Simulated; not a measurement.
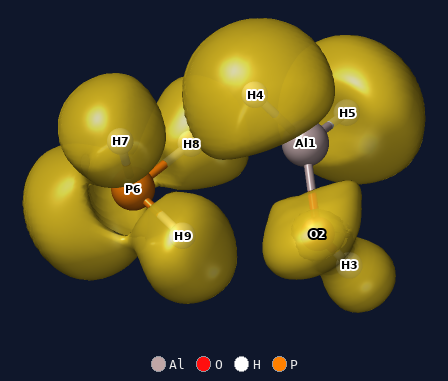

The picture shows: AlH3O···PH3. Isosurface of the electron localisation function at 0.75 (yellow), seen at a tilt. Only the valence region is drawn (cores and ρ < 0.01 e/Å³ removed).

These are results of RKS B3LYP/6-31G*, not measurements.

The calculation's input:

```
crystal:
  periodic: [false, false, false]
  atoms:
    - { symbol: Al, position_ang: [-0.040133, -0.246595, 0.096962] }
    - { symbol: O, position_ang: [-0.077533, -0.545703, 1.825122] }
    - { symbol: H, position_ang: [-0.940265, -0.702539, 2.235236] }
    - { symbol: H, position_ang: [1.403199, -0.153261, -0.545663] }
    - { symbol: H, position_ang: [-1.397069, -0.056878, -0.702228] }
    - { symbol: P, position_ang: [0.00671, 3.047883, 1.228715] }
    - { symbol: H, position_ang: [1.109587, 3.246246, 2.104645] }
    - { symbol: H, position_ang: [0.849226, 2.867718, 0.091395] }
    - { symbol: H, position_ang: [-0.044921, 1.654528, 1.522417] }
basis:
  gaussian: { orbitals: "6-31G*" }
hamiltonian:
  xc: b3lyp
relax:
  f_tol: 0.03
  max_steps: 50
output:
  orbitals: {}
```

Launched as:

```sh
dft run input.yaml --threads 1 --pin off --max-ram 2048MiB --backend cpu --events-out ev --progress --plain --runs-dir out
```

The fields are those of the run's last geometry, not of the input's.

Q: Identify the bonds, lone pairs and shells in this picture.

A: The ELF exceeds this value in two regions around hydrogen nuclei, one joined region spread over several atoms (H, O), in which their bonds and any lone pairs are merged and one joined region spread over several atoms (H, P), in which their bonds and any lone pairs are merged.

Values along some short contacts:
Al1···H9 (3.08 Å): the ELF dips to about 0.05 between them (a non-bonded, intermolecular contact). Al–O (1.72 Å): the ELF peaks at about 0.85 in the valence shell of O, 0.6 Å from its nucleus, and is about 0.45 at the midpoint.

Run time: the B3LYP/6-31G* relaxation behind this (9 atoms in its input) took 78 s of wall time on one thread of Arm Neoverse V1, with a peak memory of 0.13 GiB. The host was shared, and the program was a development build.
